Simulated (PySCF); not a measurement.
**Polarizability calculation, with input and output: C4H4ClN**

The run: polarizability calculation of C4H4ClN, SMILES Clc1ccc[nH]1. Method and program: HF/6-31G*, RHF (PySCF 2.14.0).

The run did not end well. The geometry comes from this level: PBE0-D4/def2-TZVP.

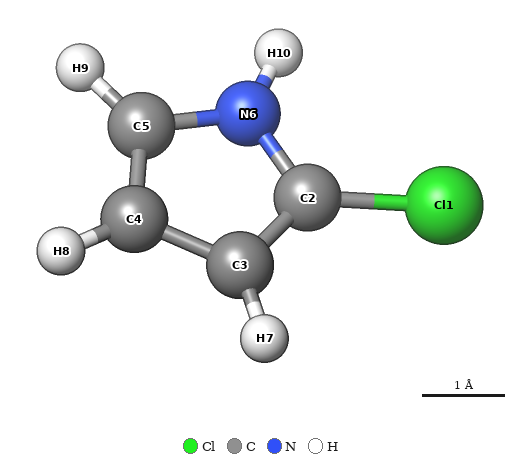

**Figure 1.** The input geometry (ball-and-stick view, seen at a tilt; atoms are numbered from 1 in the order of the input). Bond lengths as drawn: C–C 1.37 to 1.42 Å, C–Cl 1.70 Å, C–H 1.08 Å, C–N 1.36 to 1.37 Å and H–N 1.00 Å.

## What the run reported

| quantity | value |
| --- | --- |
| outcome | stopped at the time limit |
| basis functions | 96 |
| hardware | 1 thread of Arm Neoverse V1, 24 GiB of memory available, shared host |
| wall time | 5.1 min |
| peak memory | 0.12 GiB |

## What went wrong

The run was cut off by its time limit, so the output is incomplete.

## Input file (calc.py)
```python
import numpy
from pyscf import gto
from pyscf.prop.polarizability import rhf

mol = gto.M(
    atom=[
    ('Cl', (1.691900, 0.278600, -2.210100)),
    ('C', (0.681400, 0.028700, -0.861800)),
    ('C', (0.382500, -1.115500, -0.173700)),
    ('C', (-0.512600, -0.737400, 0.858700)),
    ('C', (-0.721800, 0.612400, 0.758400)),
    ('N', (0.013900, 1.070700, -0.297700)),
    ('H', (0.764300, -2.099200, -0.391500)),
    ('H', (-0.953900, -1.390300, 1.594700)),
    ('H', (-1.328500, 1.281300, 1.346300)),
    ('H', (0.066100, 2.019700, -0.620400)),
],
    spin=0,
    charge=0,
    basis='6-31g*',
    max_memory=40,
    verbose=4,
)

mf = mol.RHF()
mf.conv_tol = 1e-08
mf.direct_scf_tol = 1e-13
mf.max_cycle = 60
mf.kernel()

etot = mf.e_tot
print('E = %.10f Eh' % etot)
pol = rhf.Polarizability(mf)
alpha = pol.polarizability()
print('isotropic polarizability %.4f bohr^3' % (numpy.trace(alpha) / 3))
alpha_w = pol.polarizability_with_freq(freq=0.0774)
beta = pol.hyper_polarizability()
```

Launch command:
```bash
OMP_NUM_THREADS=1 python calc.py
```

## What the program printed
```
PySCF version 2.14.0

[INPUT] num. atoms = 10
[INPUT] num. electrons = 52
[INPUT] charge = 0
[INPUT] spin (= nelec alpha-beta = 2S) = 0
[INPUT] symmetry False subgroup None
[INPUT] Mole.unit = angstrom
[INPUT] Symbol           X                Y                Z      unit          X                Y                Z       unit  Magmom
[INPUT]  1 Cl     1.691900000000   0.278600000000  -2.210100000000 AA    3.197227630152   0.526477698304  -4.176483707901 Bohr   0.0
[INPUT]  2 C      0.681400000000   0.028700000000  -0.861800000000 AA    1.287659381279   0.054235139775  -1.628565974150 Bohr   0.0
[INPUT]  3 C      0.382500000000  -1.115500000000  -0.173700000000 AA    0.722820242646  -2.107989491952  -0.328245427837 Bohr   0.0
[INPUT]  4 C     -0.512600000000  -0.737400000000   0.858700000000 AA   -0.968673611452  -1.393484044254   1.622707823164 Bohr   0.0
[INPUT]  5 C     -0.721800000000   0.612400000000   0.758400000000 AA   -1.364004316711   1.157268278684   1.433168292870 Bohr   0.0
[INPUT]  6 N      0.013900000000   1.070700000000  -0.297700000000 AA    0.026267193131   2.023329761572  -0.562571467283 Bohr   0.0
[INPUT]  7 H      0.764300000000  -2.099200000000  -0.391500000000 AA    1.444317677005  -3.966913080687  -0.739827777767 Bohr   0.0
[INPUT]  8 H     -0.953900000000  -1.390300000000   1.594700000000 AA   -1.802609750223  -2.627286230983   3.013546250844 Bohr   0.0
[INPUT]  9 H     -1.328500000000   1.281300000000   1.346300000000 AA   -2.510501156485   2.421306083405   2.544138281502 Bohr   0.0
[INPUT] 10 H      0.066100000000   2.019700000000  -0.620400000000 AA    0.124910896834   3.816679853784  -1.172386087680 Bohr   0.0

nuclear repulsion = 265.29505080175
number of shells = 46
number of NR pGTOs = 202
number of NR cGTOs = 96
basis = 6-31g*
ecp = {}

******** <class 'pyscf.scf.hf.RHF'> ********
method = RHF
initial guess = minao
damping factor = 0
level_shift factor = 0
DIIS = <class 'pyscf.scf.diis.CDIIS'>
diis_start_cycle = 1
diis_space = 8
diis_damp = 0
SCF conv_tol = 1e-08
SCF conv_tol_grad = None
SCF max_cycles = 60
direct_scf = True
direct_scf_tol = 1e-13
Set gradient conv threshold to 0.0001
Initial guess from minao.
init E= -669.591546003669
  HOMO = -0.169708676182557  LUMO = 0.110215356860911  gap/eV = 7.61712
cycle= 1 E= -667.616275279854  delta_E= 1.98  |g|= 0.501  |ddm|= 3.25
  HOMO = -0.328631299712538  LUMO = 0.139622788110177  gap/eV = 12.74184
cycle= 2 E= -667.681831103085  delta_E= -0.0656  |g|= 0.285  |ddm|= 0.903
  HOMO = -0.29508410780817  LUMO = 0.188078643535327  gap/eV = 13.14753
cycle= 3 E= -667.700553857252  delta_E= -0.0187  |g|= 0.0729  |ddm|= 0.362
  HOMO = -0.294960383180927  LUMO = 0.188635304373441  gap/eV = 13.15931
cycle= 4 E= -667.702510858618  delta_E= -0.00196  |g|= 0.0146  |ddm|= 0.141
  HOMO = -0.297358189121164  LUMO = 0.18664367407837  gap/eV = 13.17036
cycle= 5 E= -667.702591592395  delta_E= -8.07e-05  |g|= 0.00494  |ddm|= 0.0283
  HOMO = -0.296552895656117  LUMO = 0.18719117977776  gap/eV = 13.16335
cycle= 6 E= -667.702605720509  delta_E= -1.41e-05  |g|= 0.00198  |ddm|= 0.0126
  HOMO = -0.296584670565154  LUMO = 0.187266341777021  gap/eV = 13.16626
cycle= 7 E= -667.702608288044  delta_E= -2.57e-06  |g|= 0.000662  |ddm|= 0.00549
  HOMO = -0.296577396577636  LUMO = 0.187283300969389  gap/eV = 13.16652
cycle= 8 E= -667.702608609493  delta_E= -3.21e-07  |g|= 0.000275  |ddm|= 0.00178
  HOMO = -0.296570485729469  LUMO = 0.18729918657862  gap/eV = 13.16676
cycle= 9 E= -667.702608662432  delta_E= -5.29e-08  |g|= 9.89e-05  |ddm|= 0.000596
  HOMO = -0.296578709342167  LUMO = 0.187292871197445  gap/eV = 13.16682
cycle= 10 E= -667.702608672244  delta_E= -9.81e-09  |g|= 3.13e-05  |ddm|= 0.000288
  HOMO = -0.296578441150192  LUMO = 0.187292081955283  gap/eV = 13.16679
```

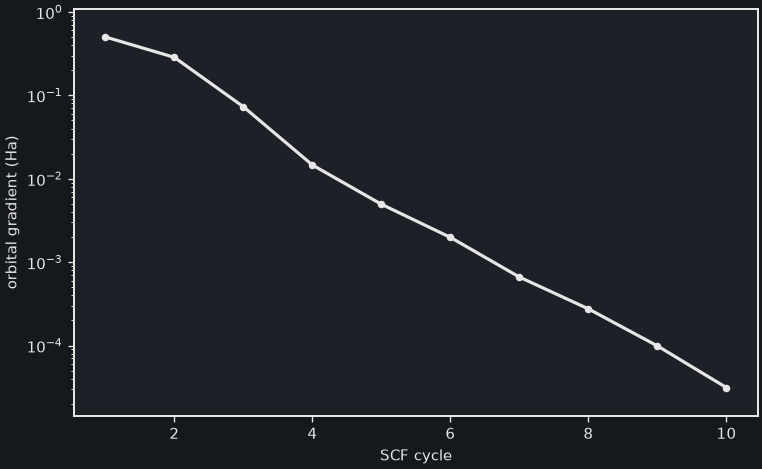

**Figure 2.** Convergence of the self-consistent field: orbital gradient against the SCF cycle. The run ended after 10 cycles.

```
Extra cycle  E= -667.702608673078  delta_E= -8.34e-10  |g|= 1.77e-05  |ddm|= 6.66e-05
converged SCF energy = -667.702608673078
E = -667.7026086731 Eh
Isotropic polarizability 49.0210371915
Polarizability anisotropy 12.4868922251
isotropic polarizability 49.0210 bohr^3
```
